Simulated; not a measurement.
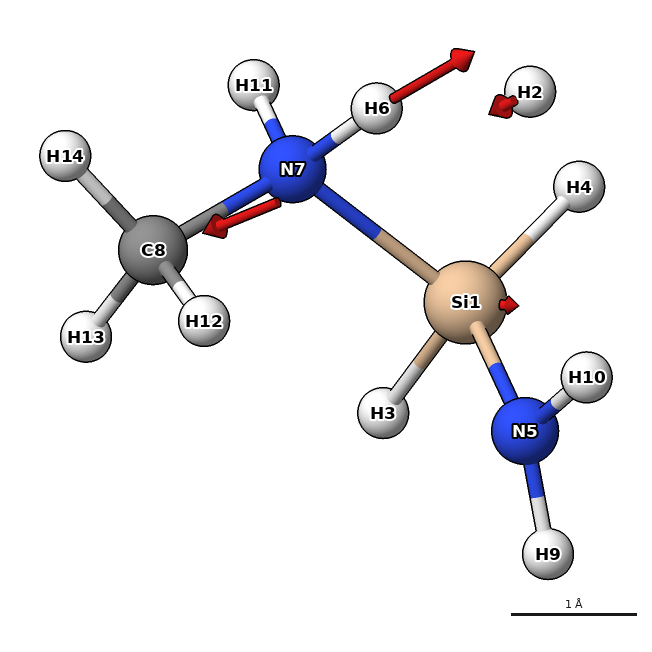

Arrows show the forces on the atoms, 0.5 Å of arrow for 1 eV/Å; forces under a tenth of the largest aren't drawn. Level of theory: PBE0-D4/def2-SVP.

On which atom is the force largest, and how large is it?

Answer. On H6: 1.94 eV/Å.

Which bond do the forces act along most?

Answer. H6–N7, now 1.087 Å: the forces push its atoms apart, so a first step downhill lengthens it.

List the force components in the frame of the picture (x right, y up, z towards the viewer), in eV/Å.

```json
{"atom": "Si1", "Fx": "0.30", "Fy": "−0.02", "Fz": "0.12"}
{"atom": "H2", "Fx": "−0.42", "Fy": "−0.23", "Fz": "−0.41"}
{"atom": "H3", "Fx": "0.01", "Fy": "0.01", "Fz": "0.00"}
{"atom": "H4", "Fx": "0.00", "Fy": "0.01", "Fz": "−0.01"}
{"atom": "N5", "Fx": "0.00", "Fy": "−0.02", "Fz": "0.00"}
{"atom": "H6", "Fx": "1.32", "Fy": "0.77", "Fz": "1.18"}
{"atom": "N7", "Fx": "−1.23", "Fy": "−0.50", "Fz": "−0.85"}
{"atom": "C8", "Fx": "−0.03", "Fy": "−0.01", "Fz": "−0.01"}
{"atom": "H9", "Fx": "−0.01", "Fy": "0.00", "Fz": "0.00"}
{"atom": "H10", "Fx": "0.00", "Fy": "0.01", "Fz": "0.00"}
{"atom": "H11", "Fx": "0.01", "Fy": "−0.02", "Fz": "−0.01"}
{"atom": "H12", "Fx": "0.01", "Fy": "0.01", "Fz": "−0.02"}
{"atom": "H13", "Fx": "0.01", "Fy": "0.01", "Fz": "0.01"}
{"atom": "H14", "Fx": "0.03", "Fy": "−0.02", "Fz": "−0.01"}
```

Run time: the PBE0-D4/def2-SVP run behind this (14 atoms in its input) took 50 s of wall time on 8 threads of Arm Neoverse V1. The command was `dft run in.yaml --threads 8 --pin off --events-out ev --progress --plain --max-ram 19148MiB`. The host was shared, so the time is rough. The program was a development build.
